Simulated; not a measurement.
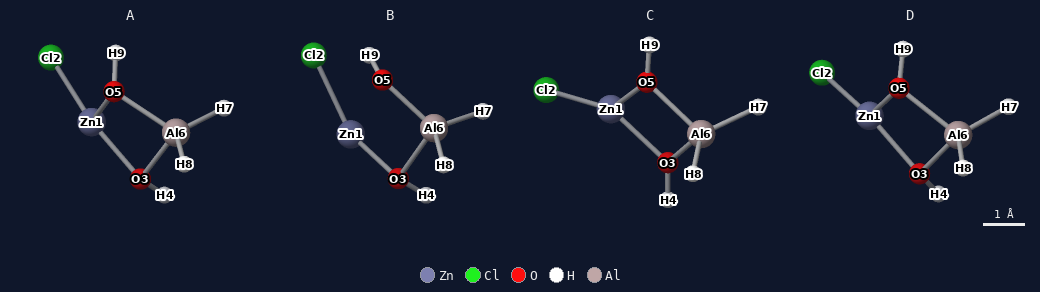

4 geometries from one relaxation of ZnAlH4O2Cl, in shuffled order. Style: ball-and-stick. Shown from a free direction.

The run was meant to prepare an end point of a later path (reaction) calculation, from a guessed geometry; whether the relaxed structure still is that end point isn't judged here.

These are results of an electronic-structure code, RKS PBE-D4/def2-SVP, not measurements. Settings: no spin polarisation; force threshold 0.03 eV/Å; at most 50 steps.

Q: Order the frames from highest to lowest energy.

A: B, A, D, C. They are steps 0, 3, 6, 12, at +145.3 kJ/mol, +48.9 kJ/mol, +10.7 kJ/mol relative to the last. The energy falls by 145.3 kJ/mol in 11 accepted moves (12 points after the start). Largest force component: 1.5 eV/Å at the start, 0.017 eV/Å at the end. The line search rejected the trial step at point 11 of the run, counted from 0. The atom that moves furthest after the best rigid fit is Cl2 (1.21 Å). By element the largest moves are Cl 1.21 Å, Zn 0.75 Å, H 0.75 Å, O 0.53 Å, Al 0.25 Å. Some distances before and after: Zn1–O5 2.960 → 1.959 Å, O3–Al6 2.052 → 1.872 Å, Zn1–O3 1.845 → 1.957 Å, O5–Al6 1.770 → 1.872 Å. New bonds form, among them: Zn1–O5 (2.96 → 1.96 Å). Bond angles that change, for instance: H4–O3–Al6 109.1° → 127.8°, O3–Al6–H7 94.3° → 112.8°, O3–Al6–O5 101.4° → 83.1°. Among other motions, torsion angles change about O5–Al6 by about 80°. Cost: 19 s on 4 threads of Arm Neoverse V2 (shared host), peak memory 0.18 GiB.
